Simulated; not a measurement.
# Sm: atomic calculation

- system: atomic samarium (Sm) in the configuration [Kr] 4d10 4f6 5s2 5p5 5f1 6s2.
- method: scalar-relativistic Kohn-Sham, PBE, spin-unpolarised, spherical densities, finite nucleus (the in-house radial solver)

**Input**
```
Z 62
configuration [Kr] 4d10 4f6 5s2 5p5 6s2 5f1 5d0 6p0
relativity scalar-relativistic
functional pbe,pbe
spin unpolarised
nucleus finite rms 5.0819 fm
c 137.035999084
```

Energies in input and log are in hartree, lengths in bohr (the nuclear radius in fm).

Hardware: 1 thread of Arm Neoverse V2, 95 GiB of memory available, shared host.

Launched within a batch (the task file carries these settings):
```bash
python <driver script> task.json out
```

**Log**
```
1s      1   2.0000       -1715.53473361
2s      1   2.0000        -280.62726294
2p      1   6.0000        -250.38613104
3s      1   2.0000         -61.73864492
3p      1   6.0000         -52.28254605
3d      1  10.0000         -39.47723714
4s      1   2.0000         -12.53364124
4p      1   6.0000          -9.42733835
4d      1  10.0000          -5.06807141
4f      1   6.0000          -0.41901707
5s      1   2.0000          -1.91376051
5p      1   5.0000          -1.16060796
6s      1   2.0000          -0.29626676
5f      1   1.0000          -0.01549061
5d      1   0.0000          -0.29090333
6p      1   0.0000          -0.16423878
Etot -10425.52828771923
Ekin 11142.882870172865
Encl -25359.456748492856
Eh 4025.9390956562556
Exc -234.89350505549413
err 1.6530658981179649e-09
it 20
```

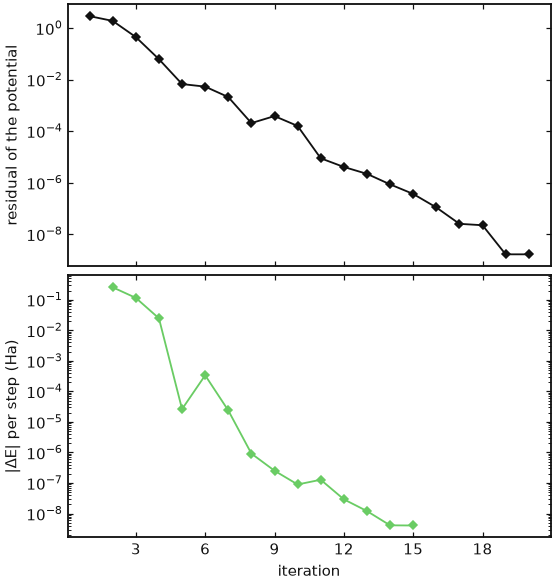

Convergence: residual of the potential and change of the energy from step to step (the smallest changes aren't drawn) against the iteration. The residual falls almost steadily, with no more than small rises or pauses. It goes from 2.9 to 1.6×10⁻⁹ in 20 steps.

**Orbitals**

```csv
orbital,occupation,energy (eV),⟨r⟩ (bohr),outer maximum (bohr)
1s,2,−46682.1,0.02274,0.0145
2s,2,−7636.3,0.09701,0.0822
2p,6,−6813.4,0.08547,0.0664
3s,2,−1680.0,0.2549,0.234
3p,6,−1422.7,0.2533,0.229
3d,10,−1074.2,0.2309,0.188
4s,2,−341.058,0.5793,0.539
4p,6,−256.531,0.6135,0.563
4d,10,−137.909,0.6710,0.588
5s,2,−52.076,1.396,1.26
5p,5,−31.582,1.623,1.42
4f,6,−11.402,0.9679,0.614
6s,2,−8.062,3.671,3.28
5d,0,−7.916,2.534,1.97
6p,0,−4.469,4.625,4.04
5f,1,−0.422,16.43,15.9
```

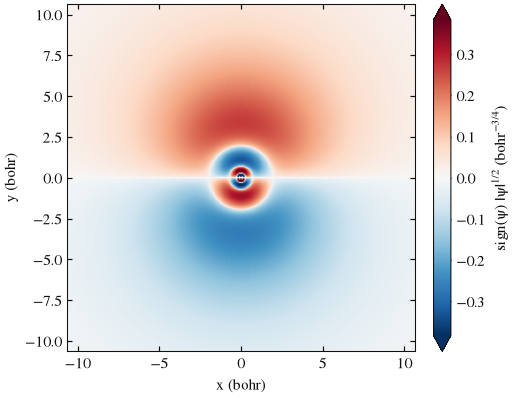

The 6p(y) orbital. In the xy plane through the nucleus, the colour gives the signed square root of ψ. The radial function comes from the spherical calculation and is multiplied by a real spherical harmonic; the overall sign is chosen so that the largest lobe of P(r) is positive; at the scalar-relativistic level it is the large component. It has the nodal plane xz and 4 radial nodes, at r = 0.0983, 0.289, 0.719 and 1.96 bohr; only the outer 2 can be made out at this scale. The outermost maximum of P² lies at 4.04 bohr, ⟨r⟩ = 4.62 bohr, 90 % of the charge lies within 6.73 bohr, and the eigenvalue is −4.47 eV (the orbital is empty).

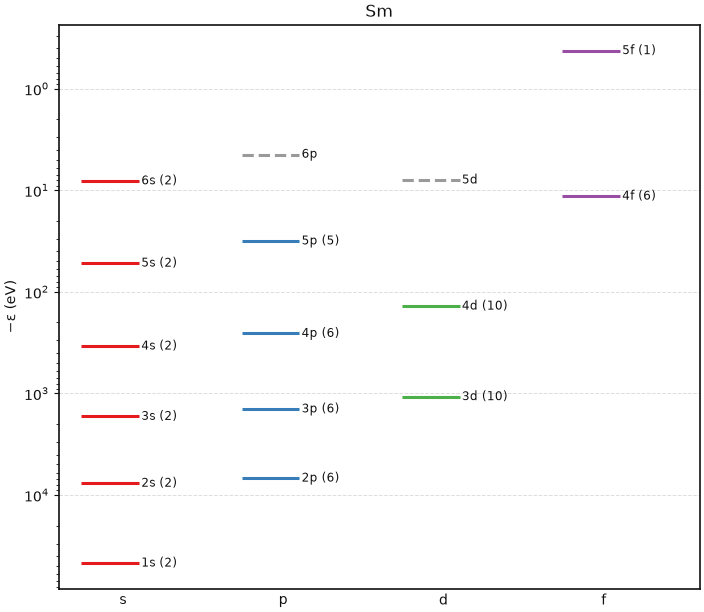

The occupied levels and a few empty ones, on a logarithmic scale of binding energy, are drawn by angular momentum (occupations in brackets, empty levels dashed). The highest occupied level is 5f at −0.422 eV. The highest 3 occupied levels, from the top down, are 5f (−0.422 eV), 6s (−8.06 eV), 4f (−11.4 eV). The lowest empty level drawn is 5d at −7.92 eV, below the highest occupied one, so this filling isn't the aufbau one. The order isn't aufbau: the empty 5d and 6p levels lie under the highest occupied one.

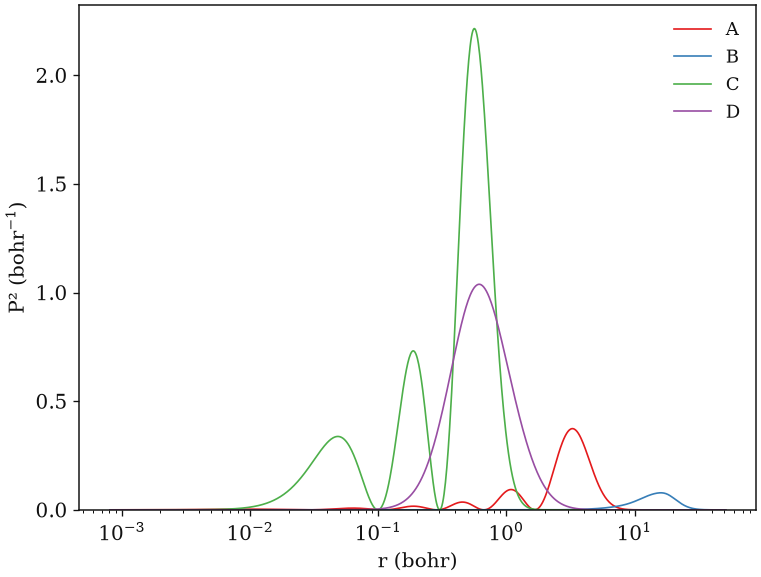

The radial probability densities P² of 4f, 6s, 5f and 4p. A is 6s; B is 5f; C is 4p; D is 4f. 4p: outer maximum at 0.563 bohr, ⟨r⟩ = 0.613 bohr, 2 nodes, eigenvalue −256.5 eV; 4f: outer maximum at 0.614 bohr, ⟨r⟩ = 0.968 bohr, 0 nodes, eigenvalue −11.4 eV; 6s: outer maximum at 3.28 bohr, ⟨r⟩ = 3.67 bohr, 5 nodes, eigenvalue −8.06 eV; 5f: outer maximum at 15.9 bohr, ⟨r⟩ = 16.4 bohr, 1 node, eigenvalue −0.422 eV.

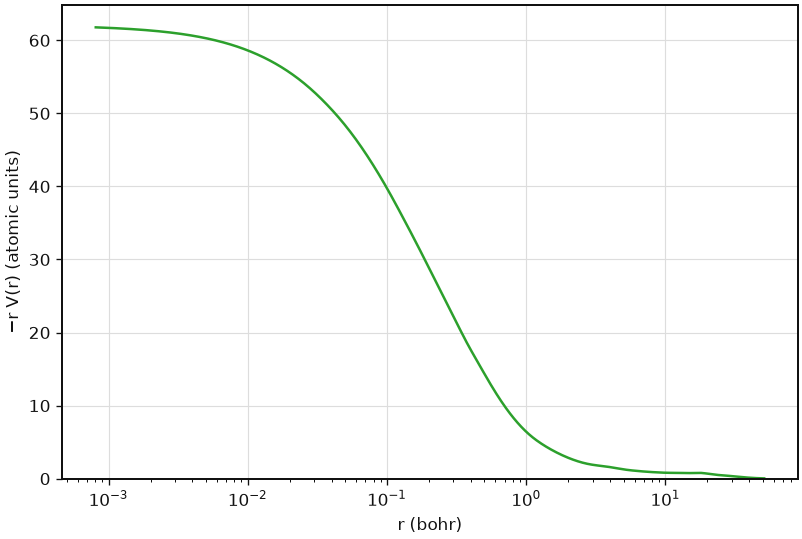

The screened charge −r V(r) of the Kohn-Sham potential. Close to the nucleus it reaches 61.8, near the nuclear charge 62; inside the finite nucleus, left of the plot, it would fall to zero. It falls through 31, midway between the nuclear and the ionic charge, at r = 0.18 bohr, and stands at 0.04 at the end of the plot (r = 51 bohr); the net charge is 0. The exact potential would level off one unit above the net charge.

**Summary**

| quantity | value |
| --- | --- |
| outcome | converged |
| total energy | −10425.5283 hartree |
| kinetic energy | 11142.8829 hartree |
| electron–nucleus energy | −25359.4567 hartree |
| Hartree energy | 4025.9391 hartree |
| exchange–correlation energy | −234.893505 hartree |
| radius at density 0.001 e/bohr³ | 4.95 bohr |
| SCF iterations | 20 |

The run behind this took 0.18 s on one thread of Arm Neoverse V2. The machine was shared with other jobs, which can slow a run.
